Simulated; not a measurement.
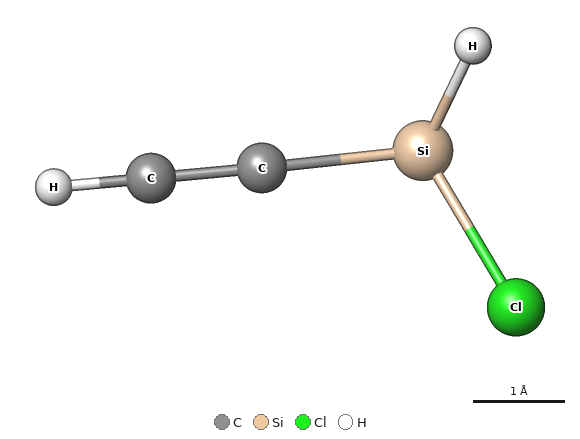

This is the input geometry for a relaxation of C$_{2}$H$_{2}$ClSi (multiplicity 2). Style: ball-and-stick. Shown at a tilt.

The start comes from PBE-D4/def2-SVP.

Computed with UKS PBE0-D4/def2-TZVP.

The input:
```yaml
crystal:
  periodic: [false, false, false]
  atoms:
    - {symbol: C, position_ang: [0.724256, 0.652699, -1.512866]}
    - {symbol: C, position_ang: [0.336544, 0.181653, -0.441253]}
    - {symbol: Si, position_ang: [-0.056873, -0.639104, 1.132425]}
    - {symbol: Cl, position_ang: [-1.841288, -1.705038, 0.984248]}
    - {symbol: H, position_ang: [1.051550, 1.079019, -2.453228]}
    - {symbol: H, position_ang: [-0.172089, 0.366771, 2.244375]}
basis:
  gaussian: {orbitals: def2-TZVP}
magnetization: {spin_polarized: true, initial_magnetization: 1}
hamiltonian: {xc: pbe0, dispersion: d4}
relax: {f_tol: 0.005, max_steps: 150}
```

> Predict the outcome.

The largest moves after the best rigid fit, 0.042 Å, are those of Cl4 and H5. Largest moves by element: H 0.042 Å, Cl 0.042 Å, C 0.025 Å, Si 0.014 Å. Near-neighbour distances that change, for instance: Si3–Cl4 2.084 → 2.050 Å, C1–C2 1.233 → 1.209 Å, Si3–H6 1.504 → 1.483 Å, C1–H5 1.083 → 1.066 Å. The energy falls by 4.84 kJ/mol in 6 geometry steps. The largest force component goes from 1.7 to 0.0038 eV/Å.

Final geometry:

```xyz
6

C     0.7148    0.6431   -1.4924
C     0.3388    0.1737   -0.4434
Si   -0.0561   -0.6324    1.1206
Cl   -1.8138   -1.6766    0.9709
H     1.0329    1.0668   -2.4178
H    -0.1745    0.3612    2.2157
```

Run time: the PBE0-D4/def2-TZVP relaxation behind this (6 atoms in its input) took 58 s (wall time) on 2 threads (processor not recorded). The program was a development build.
